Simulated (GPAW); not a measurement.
# MgBr2 (1T monolayer): sheet polarisability

What do local fields do to the response of MgBr2 (1T monolayer)?

Calculated with GPAW 26.7.0; PBE and many-body steps on it, plane waves.

**1. The structure**

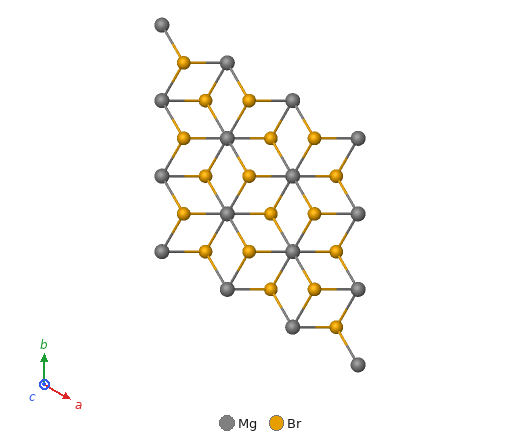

The starting structure, seen from above (magnesium grey, bromine orange). 3×3×1 cells are drawn. Some periodic images of atoms are drawn too.

The cell holds 3 atoms: 1 Mg and 2 Br. Its edges and angles: a = 3.883 Å, b = 3.883 Å, c = 14.000 Å, α = 90.0°, β = 90.0°, γ = 120.0°. Vacuum lies along c.

Structure file:

```
Mg Br
1.0
     3.88303    0.00000    0.00000
    -1.94152    3.36281    0.00000
     0.00000    0.00000   14.00000
Mg Br
1 2
Direct
  0.00000 0.00000 0.50000
  0.33333 0.66667 0.60777
  0.66667 0.33333 0.39223
```

The structure was relaxed with PBE. The runs that relaxed it are not among those shown.

**2. Empty states on the mesh, 15×15×1 mesh, 76 bands**

This step: GPAW 26.7.0; DFT, PBE, plane waves, PAW.

The sums over transitions need many empty states on a uniform mesh; this step solves for them.

run.py reads:

```python
import json
import numpy as np
from gpaw.mpi import world
from gpaw import GPAW

calc = GPAW('gs.gpw').fixed_density(kpts={'size': (15, 15, 1), 'gamma': True},
    nbands=88,
    convergence={'bands': 76},
    txt='nscf.txt')
calc.write('full.gpw', mode='all')
res = {}
kpts = calc.get_ibz_k_points()
res['kpts'] = kpts
res['eigenvalues'] = [calc.get_eigenvalues(kpt=k) for k in range(len(kpts))]
res['n_electrons'] = calc.get_number_of_electrons()

if world.rank == 0:
    with open('result.json', 'w') as f:
        json.dump(res, f, default=lambda x: x.tolist())
```

Command:

```
$ mpirun -n 4 gpaw python run.py
```

Numbers of over 12 decimals in the logs are rounded to 6 here.

What it wrote:

```text
Diagonalizing LCAO Hamiltonian
Converting LCAO to pw mode
convergence criteria:
- Maximum integral of absolute [eigenst]ate change: 4e-08 eV^2 / valence electron
maximum number of iterations: 100

SCF iterations
|iter     |     time |      energy | eigst |  dens |
|iter:   1|  |             | +3.86 |       |
|iter:   2|  |             | +2.61 |       |
|iter:   3|  |             | +1.60 |       |
[...]
|iter:  12|  |             | -6.52 |       |
|iter:  13|  |             | -7.05 |       |
|iter:  14|  |             | -7.46c|       |
SCF steps: 14
  __  _  _
 | _ |_)|_||  |
 |__||  | ||/\| - 26.7.0

Input parameters:
  mode=PW(ecut=450.000000),
  convergence={'bands': 76},
  gpts=array([20, 20, 70]),
  kpts=MonkhorstPack(size=(15, 15, 1), gamma=True),
  maxiter=100,
  nbands=88,
  occupations=Occupations(name='fermi-dirac', width=0.001, fixmagmom=False),
  parallel={},
  xc=XC(name='PBE')
# Writing to full.gpw (mode='all')
  [... matrices ...]

timing:  # [seconds]
  Total: 0.069  # ━━━━━━━━━━━━━━━━━━━━━━━━━━━━━━━━━━━━━━━━━━━━━━━━━━━━━━━━━━━
```

Run time: 51 s. Hardware: 4 MPI ranks of Arm Neoverse V1, shared host; peak memory 0.97 GiB; 3.4 min of CPU time.

This step gave:

* gap: 4.767 eV
* k of the valence top: 0, 0, 0
* k of the conduction bottom: 0, 0, 0
* least direct gap: 4.767 eV
* k points computed: 27
* lowest point of the top converged band, above the valence top: 30.40 eV

On this mesh the gap is 4.767 eV.

**3. RPA response**

The response function is computed on a frequency grid, with local fields up to the given cutoff.

This step: linear response, RPA, on PBE, plane waves, PAW.

run.py reads:

```python
import json
import numpy as np
from gpaw.mpi import world
from gpaw.response.df import DielectricFunction

df = DielectricFunction('full.gpw',
    ecut=50,
    nbands=76,
    eta=0.2,
    frequencies={'type': 'nonlinear', 'domega0': 0.05, 'omega2': 10.0},
    intraband=False,
    truncation='2D',
    txt='df.txt')
res = {'optical': {}, 'eels': []}
for d in 'x':
    y0, y = df.get_polarizability(direction=d, xc='RPA', filename=None)
    res['optical'][d] = [y0.real, y0.imag, y.real, y.imag]
res['w'] = df.get_frequencies()
for q_c in [[0.0666666667, 0, 0], [0.2, 0, 0], [0.4666666667, 0, 0], [0.8, 0, 0], [1.2, 0, 0]]:
    res['eels'].append(df.get_eels_spectrum(q_c=q_c, xc='RPA', filename=None))

if world.rank == 0:
    with open('result.json', 'w') as f:
        json.dump(res, f, default=lambda x: x.tolist())
```

Command:

```
$ mpirun -n 4 gpaw python run.py
```

What it wrote:

```text
Using integrator: PointIntegrator
NonLinearFrequencyDescriptor(from 0.000 to 107.066 eV, 395 points)
Nonperiodic BCs:  [False False  True]
Using integrator: PointIntegrator
NonLinearFrequencyDescriptor(from 0.000 to 107.066 eV, 395 points)
Nonperiodic BCs:  [False False  True]

Calculating chi0 body with:
    Ground state adapter containing:
    Number of spins: 1
    Number of kpoints: 225
    Number of irreducible kpoints: 27
    Number of completely occupied states: 12
    Number of partially occupied states: 12
    Occupied states memory: 5.126953125 M / cpu

    Linear response parametrization:
    q_c: [0.0, 0.0, 0.0]
    Number of frequency points: 395
    Planewave cutoff: 50.0
    Number of bands: 76
    Number of planewaves: 137
    Broadening (eta): 0.2
    comm.size: 4
    kncomm.size: 4
    blockcomm.size: 1

    Memory estimate of potentially large arrays:
        chi0_wGG: 113.124924 M / cpu
Integrating chi0 body.

Symmetries of q_c:
    Direct symmetries (Uq -> q): 12
    Indirect symmetries (TUq -> q): 0
In total 12 allowed symmetries.

  [... matrices ...]
27 groups of equivalent kpoints. 88.0% reduction.

Integral kind: spectral function

Calculating chi0 optical extensions with:
    Ground state adapter containing:
    Number of spins: 1
    Number of kpoints: 225
    Number of irreducible kpoints: 27
    Number of completely occupied states: 12
    Number of partially occupied states: 12
    Occupied states memory: 5.126953125 M / cpu

    Linear response parametrization:
    Number of frequency points: 395
    Planewave cutoff: 50.0
    Number of bands: 76
    Number of planewaves: 137
    Broadening (eta): 0.2
Integrating chi0 head and wings.

Symmetries of q_c:
    Direct symmetries (Uq -> q): 12
    Indirect symmetries (TUq -> q): 0
In total 12 allowed symmetries.

  [... matrices ...]
27 groups of equivalent kpoints. 88.0% reduction.

Integral kind: spectral function wings

Calculating chi0 body with:
    Ground state adapter containing:
    Number of spins: 1
    Number of kpoints: 225
    Number of irreducible kpoints: 27
    Number of completely occupied states: 12
    Number of partially occupied states: 12
    Occupied states memory: 5.126953125 M / cpu

    Linear response parametrization:
    q_c: [0.0666666667, 0.0, 0.0]
    Number of frequency points: 395
    Planewave cutoff: 50.0
    Number of bands: 76
    Number of planewaves: 144
    Broadening (eta): 0.2
    comm.size: 4
    kncomm.size: 4
    blockcomm.size: 1

    Memory estimate of potentially large arrays:
        chi0_wGG: 124.98046875 M / cpu
Integrating chi0 body.

Symmetries of q_c:
    Direct symmetries (Uq -> q): 2
    Indirect symmetries (TUq -> q): 0
In total 2 allowed symmetries.

  [... matrices ...]
120 groups of equivalent kpoints. 46.666667% reduction.

Integral kind: spectral function

[... 4 further calls ...]
```

Run time: 67 s. Hardware: 4 MPI ranks; peak memory 2.6 GiB; 4.4 min of CPU time.

This step gave:

```
static polarisability of the sheet (Å) : 1.113
the same without local fields          : 1.410
```

The static value is 1.11.

RPA, broadening 0.2 eV. The Im polarisability of the sheet by photon energy; read off at these points:

| photon energy (eV) | xx, no local fields (Å) | xx, local fields (Å) |
| --- | --- | --- |
| 0.0 | 0 | 0 |
| 2.0 | 0.0211 | 0.0161 |
| 4.0 | 0.0942 | 0.0758 |
| 6.0 | 1.05 | 0.844 |
| 7.2 | 3.69 | 2.81 |
| 8.0 | 2.76 | 1.84 |
| 8.6 | 2.96 | 1.83 |
| 10.0 | 2.77 | 1.90 |
| 12.0 | 0.893 | 0.859 |
| 14.0 | 0.425 | 0.521 |
| 16.0 | 0.345 | 0.350 |
| 18.0 | 0.250 | 0.281 |
| 20.0 | 0.232 | 0.260 |
| 22.0 | 0.131 | 0.189 |
| 24.0 | 0.0943 | 0.166 |
| 26.0 | 0.0620 | 0.147 |
| 28.0 | 0.0502 | 0.126 |
| 30.0 | 0.0348 | 0.126 |
| 32.0 | 0.0157 | 0.173 |
| 34.0 | 0.00436 | 0.0399 |
| 36.0 | 0.00252 | 0.00603 |
| 38.0 | 0.00197 | 0.00279 |

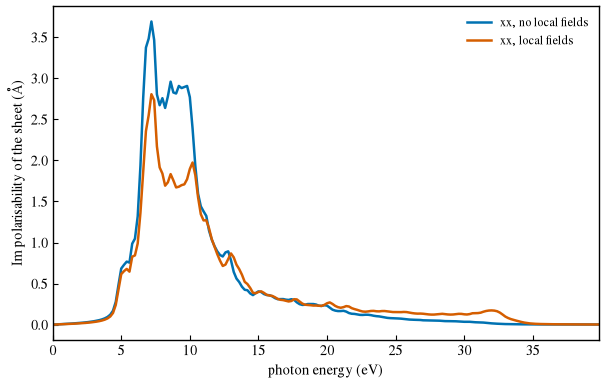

Im polarisability of the sheet, plotted against photon energy.

**4. RPA response, local-field cutoff (15×15×1 mesh, 76 bands, screening to 100 eV, broadening 0.2 eV)**

run.py: that of step 3 with these lines changed.

```diff
@@ -6,3 +6,3 @@
 df = DielectricFunction('full.gpw',
-    ecut=50,
+    ecut=100,
     nbands=76,
@@ -18,3 +18,3 @@
 res['w'] = df.get_frequencies()
-for q_c in [[0.0666666667, 0, 0], [0.2, 0, 0], [0.4666666667, 0, 0], [0.8, 0, 0], [1.2, 0, 0]]:
+for q_c in [[0.4666666667, 0, 0]]:
     res['eels'].append(df.get_eels_spectrum(q_c=q_c, xc='RPA', filename=None))
```

Command:

```
$ mpirun -n 4 gpaw python run.py
```

What it wrote:

```text
Using integrator: PointIntegrator
NonLinearFrequencyDescriptor(from 0.000 to 107.066 eV, 395 points)
Nonperiodic BCs:  [False False  True]
Using integrator: PointIntegrator
NonLinearFrequencyDescriptor(from 0.000 to 107.066 eV, 395 points)
Nonperiodic BCs:  [False False  True]

Calculating chi0 body with:
    Ground state adapter containing:
    Number of spins: 1
    Number of kpoints: 225
    Number of irreducible kpoints: 27
    Number of completely occupied states: 12
    Number of partially occupied states: 12
    Occupied states memory: 5.126953125 M / cpu

    Linear response parametrization:
    q_c: [0.0, 0.0, 0.0]
    Number of frequency points: 395
    Planewave cutoff: 100.0
    Number of bands: 76
    Number of planewaves: 401
    Broadening (eta): 0.2
    comm.size: 4
    kncomm.size: 4
    blockcomm.size: 1

    Memory estimate of potentially large arrays:
        chi0_wGG: 969.183273 M / cpu
Integrating chi0 body.

Symmetries of q_c:
    Direct symmetries (Uq -> q): 12
    Indirect symmetries (TUq -> q): 0
In total 12 allowed symmetries.

  [... matrices ...]
27 groups of equivalent kpoints. 88.0% reduction.

Integral kind: spectral function

Calculating chi0 optical extensions with:
    Ground state adapter containing:
    Number of spins: 1
    Number of kpoints: 225
    Number of irreducible kpoints: 27
    Number of completely occupied states: 12
    Number of partially occupied states: 12
    Occupied states memory: 5.126953125 M / cpu

    Linear response parametrization:
    Number of frequency points: 395
    Planewave cutoff: 100.0
    Number of bands: 76
    Number of planewaves: 401
    Broadening (eta): 0.2
Integrating chi0 head and wings.

Symmetries of q_c:
    Direct symmetries (Uq -> q): 12
    Indirect symmetries (TUq -> q): 0
In total 12 allowed symmetries.

  [... matrices ...]
27 groups of equivalent kpoints. 88.0% reduction.

Integral kind: spectral function wings

Calculating chi0 body with:
    Ground state adapter containing:
    Number of spins: 1
    Number of kpoints: 225
    Number of irreducible kpoints: 27
    Number of completely occupied states: 12
    Number of partially occupied states: 12
    Occupied states memory: 5.126953125 M / cpu

    Linear response parametrization:
    q_c: [0.4666666667, 0.0, 0.0]
    Number of frequency points: 395
    Planewave cutoff: 100.0
    Number of bands: 76
    Number of planewaves: 414
    Broadening (eta): 0.2
    comm.size: 4
    kncomm.size: 4
    blockcomm.size: 1

    Memory estimate of potentially large arrays:
        chi0_wGG: 1033.041687 M / cpu
Integrating chi0 body.

Symmetries of q_c:
    Direct symmetries (Uq -> q): 2
    Indirect symmetries (TUq -> q): 0
In total 2 allowed symmetries.

  [... matrices ...]
120 groups of equivalent kpoints. 46.666667% reduction.

Integral kind: spectral function
```

Run time: 82 s. Hardware: 4 MPI ranks; peak memory 13 GiB.

This step gave:

| Quantity | Value |
| --- | --- |
| static polarisability of the sheet (Å) | 1.100 |
| the same without local fields | 1.410 |

The static value is 1.10.

RPA, broadening 0.2 eV. Im polarisability of the sheet against photon energy; read off at these points:

| photon energy (eV) | xx, no local fields (Å) | xx, local fields (Å) |
| --- | --- | --- |
| 0.00 | 0 | 0 |
| 2.50 | 0.0295 | 0.0218 |
| 5.00 | 0.683 | 0.569 |
| 7.50 | 3.13 | 2.48 |
| 8.60 | 2.96 | 1.88 |
| 10.00 | 2.77 | 1.91 |
| 12.50 | 0.855 | 0.723 |
| 15.00 | 0.405 | 0.402 |
| 17.50 | 0.306 | 0.300 |
| 20.00 | 0.232 | 0.263 |
| 22.50 | 0.119 | 0.167 |
| 25.00 | 0.0772 | 0.150 |
| 27.50 | 0.0514 | 0.120 |
| 30.00 | 0.0348 | 0.122 |
| 32.50 | 0.0106 | 0.158 |
| 35.00 | 0.00287 | 0.0150 |
| 37.50 | 0.00214 | 0.00379 |

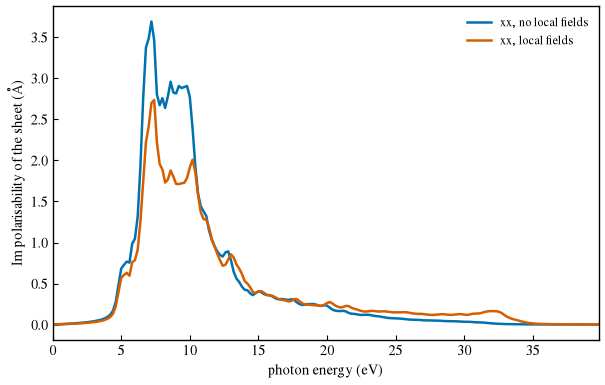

Im polarisability of the sheet against photon energy.

**5. RPA response, fewer bands (15×15×1 mesh, 17 bands, screening to 50 eV, broadening 0.2 eV)**

run.py: that of step 4 with these lines changed.

```diff
@@ -6,4 +6,4 @@
 df = DielectricFunction('full.gpw',
-    ecut=100,
-    nbands=76,
+    ecut=50,
+    nbands=17,
     eta=0.2,
@@ -18,3 +18,3 @@
 res['w'] = df.get_frequencies()
-for q_c in [[0.4666666667, 0, 0]]:
+for q_c in []:
     res['eels'].append(df.get_eels_spectrum(q_c=q_c, xc='RPA', filename=None))
```

Command:

```
$ mpirun -n 4 gpaw python run.py
```

What it wrote:

```text
Using integrator: PointIntegrator
NonLinearFrequencyDescriptor(from 0.000 to 84.961 eV, 377 points)
Nonperiodic BCs:  [False False  True]
Using integrator: PointIntegrator
NonLinearFrequencyDescriptor(from 0.000 to 84.961 eV, 377 points)
Nonperiodic BCs:  [False False  True]

Calculating chi0 body with:
    Ground state adapter containing:
    Number of spins: 1
    Number of kpoints: 225
    Number of irreducible kpoints: 27
    Number of completely occupied states: 12
    Number of partially occupied states: 12
    Occupied states memory: 5.126953125 M / cpu

    Linear response parametrization:
    q_c: [0.0, 0.0, 0.0]
    Number of frequency points: 377
    Planewave cutoff: 50.0
    Number of bands: 17
    Number of planewaves: 137
    Broadening (eta): 0.2
    comm.size: 4
    kncomm.size: 4
    blockcomm.size: 1

    Memory estimate of potentially large arrays:
        chi0_wGG: 107.969864 M / cpu
Integrating chi0 body.

Symmetries of q_c:
    Direct symmetries (Uq -> q): 12
    Indirect symmetries (TUq -> q): 0
In total 12 allowed symmetries.

  [... matrices ...]
27 groups of equivalent kpoints. 88.0% reduction.

Integral kind: spectral function

Calculating chi0 optical extensions with:
    Ground state adapter containing:
    Number of spins: 1
    Number of kpoints: 225
    Number of irreducible kpoints: 27
    Number of completely occupied states: 12
    Number of partially occupied states: 12
    Occupied states memory: 5.126953125 M / cpu

    Linear response parametrization:
    Number of frequency points: 377
    Planewave cutoff: 50.0
    Number of bands: 17
    Number of planewaves: 137
    Broadening (eta): 0.2
Integrating chi0 head and wings.

Symmetries of q_c:
    Direct symmetries (Uq -> q): 12
    Indirect symmetries (TUq -> q): 0
In total 12 allowed symmetries.

  [... matrices ...]
27 groups of equivalent kpoints. 88.0% reduction.

Integral kind: spectral function wings
```

Wall time 5.8 s (4 MPI ranks); peak memory 1.8 GiB.

This step gave:

| Item | Value |
| --- | --- |
| static polarisability of the sheet (Å) | 0.9272 |
| the same without local fields | 1.027 |

**6. RPA response, scissors (15×15×1 mesh, 76 bands, screening to 50 eV, broadening 0.2 eV)**

run.py: that of step 5 with these lines changed.

```diff
@@ -7,3 +7,3 @@
     ecut=50,
-    nbands=17,
+    nbands=76,
     eta=0.2,
@@ -12,2 +12,3 @@
     truncation='2D',
+    eshift=1.5,
     txt='df.txt')
```

Command:

```
$ mpirun -n 4 gpaw python run.py
```

What it wrote:

```text
Using integrator: PointIntegrator
NonLinearFrequencyDescriptor(from 0.000 to 107.066 eV, 395 points)
Nonperiodic BCs:  [False False  True]
Using integrator: PointIntegrator
NonLinearFrequencyDescriptor(from 0.000 to 107.066 eV, 395 points)
Nonperiodic BCs:  [False False  True]

Calculating chi0 body with:
    Ground state adapter containing:
    Number of spins: 1
    Number of kpoints: 225
    Number of irreducible kpoints: 27
    Number of completely occupied states: 12
    Number of partially occupied states: 12
    Occupied states memory: 5.126953125 M / cpu

[...]
Ground state adapter containing:
    Number of spins: 1
    Number of kpoints: 225
    Number of irreducible kpoints: 27
    Number of completely occupied states: 12
    Number of partially occupied states: 12
    Occupied states memory: 5.126953125 M / cpu

    Linear response parametrization:
    Number of frequency points: 395
    Planewave cutoff: 50.0
    Number of bands: 76
    Number of planewaves: 137
    Broadening (eta): 0.2
Integrating chi0 head and wings.

Symmetries of q_c:
    Direct symmetries (Uq -> q): 12
    Indirect symmetries (TUq -> q): 0
In total 12 allowed symmetries.

  [... matrices ...]
27 groups of equivalent kpoints. 88.0% reduction.

Integral kind: spectral function wings
```

Run time: 10 s. Hardware: 4 MPI ranks; peak memory 2 GiB; 40 s of CPU time.

Numbers from this step:

- static polarisability of the sheet (Å): 0.9583
- the same without local fields: 1.195

The static value is 0.96.

RPA, broadening 0.2 eV. The Im polarisability of the sheet by photon energy; read off at these points:

| photon energy (eV) | xx, no local fields (Å) | xx, local fields (Å) |
| --- | --- | --- |
| 0.00 | 0 | 0 |
| 2.50 | 0.0151 | 0.0116 |
| 5.00 | 0.0621 | 0.0489 |
| 7.50 | 1.09 | 0.873 |
| 8.80 | 3.66 | 2.85 |
| 10.00 | 2.90 | 1.81 |
| 12.50 | 1.38 | 1.30 |
| 15.00 | 0.538 | 0.715 |
| 17.50 | 0.344 | 0.357 |
| 20.00 | 0.248 | 0.246 |
| 22.50 | 0.166 | 0.214 |
| 25.00 | 0.105 | 0.170 |
| 27.50 | 0.0624 | 0.152 |
| 30.00 | 0.0443 | 0.135 |
| 32.50 | 0.0285 | 0.147 |
| 35.00 | 0.00568 | 0.0673 |
| 37.50 | 0.00259 | 0.00652 |

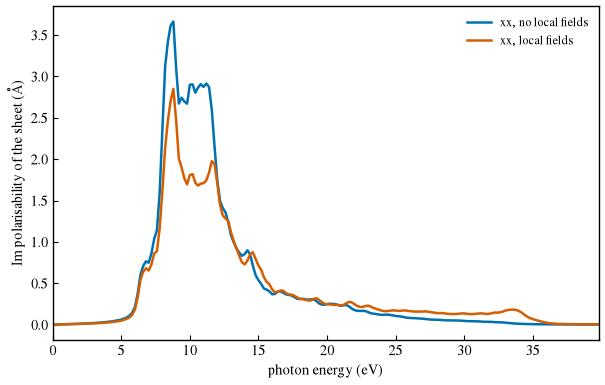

Im polarisability of the sheet, plotted against photon energy.

**7. RPA response, more bands than the file holds (15×15×1 mesh, 228 bands, screening to 30 eV, broadening 0.2 eV)**

run.py: that of step 6 with these lines changed.

```diff
@@ -6,4 +6,4 @@
 df = DielectricFunction('full.gpw',
-    ecut=50,
-    nbands=76,
+    ecut=30,
+    nbands=228,
     eta=0.2,
@@ -12,3 +12,2 @@
     truncation='2D',
-    eshift=1.5,
     txt='df.txt')
```

Command:

```
$ mpirun -n 4 gpaw python run.py
```

What it wrote:

```text

--- the script ended with ---
AssertionError: (228, 88)
```

Elapsed: 12 s, on 4 MPI ranks; peak memory 0.62 GiB.

The run stopped with an error after 12 s.

The fault put into this input: more bands than the file holds.

**8. The runs together**

Times are wall times on 4 MPI ranks of Arm Neoverse V1, shared host, good to a factor of about two.

The polarisability of a sheet is α = (ε − 1) L / 4π, with L the height of the cell, and does not depend on L.

| run | static polarisability (Å) | without local fields | time |
| --- | --- | --- | --- |
| RPA response | 1.11 | 1.41 | 67 s |
| RPA response, local-field cutoff (15×15×1 mesh, 76 bands, screening to 100 eV, broadening 0.2 eV) | 1.10 | 1.41 | 82 s |
| RPA response, fewer bands (15×15×1 mesh, 17 bands, screening to 50 eV, broadening 0.2 eV) | 0.93 | 1.03 | 5.8 s |
| RPA response, scissors (15×15×1 mesh, 76 bands, screening to 50 eV, broadening 0.2 eV) | 0.96 | 1.20 | 10 s |

**9. Summary of results**

```json
{
 "RPA response": "static polarisability (Å) 1.11",
 "RPA response, local-field cutoff (15×15×1 mesh, 76 bands, screening to 100 eV, broadening 0.2 eV)": "static polarisability (Å) 1.10",
 "RPA response, fewer bands (15×15×1 mesh, 17 bands, screening to 50 eV, broadening 0.2 eV)": "static polarisability (Å) 0.93",
 "RPA response, scissors (15×15×1 mesh, 76 bands, screening to 50 eV, broadening 0.2 eV)": "static polarisability (Å) 0.96"
}
```

What this shows: In the optical limit the electronic static polarisability (Å) is 1.11, against 1.41 without local fields. RPA response, local-field cutoff (15×15×1 mesh, 76 bands, screening to 100 eV, broadening 0.2 eV): static polarisability (Å) = 1.10. RPA response, fewer bands (15×15×1 mesh, 17 bands, screening to 50 eV, broadening 0.2 eV): static polarisability (Å) = 0.93. RPA response, scissors (15×15×1 mesh, 76 bands, screening to 50 eV, broadening 0.2 eV): static polarisability (Å) = 0.96. ε(0) converges slowly with a Γ-centred mesh, and this one is not shown settled. Unless a shift is named, the levels are those of the density functional, and only a kernel with a long-range part can bind an exciton.

[Paths, hosts, dates, memory and timing lines, banners, echoed tables and standing remarks are left out of the program output.]

[Logs are printed without paths, hosts, clocks, repeated set-up lines and the standing remarks that a program may print on its own settings, such as how far it seeks lower states.]

[Runs of the session that timed out or met a known fault of the program may be left out.]

[Hosts, paths, dates, database ids (printed as entryN), source tags and the programs' standing remarks are cut or masked in the printed files.]
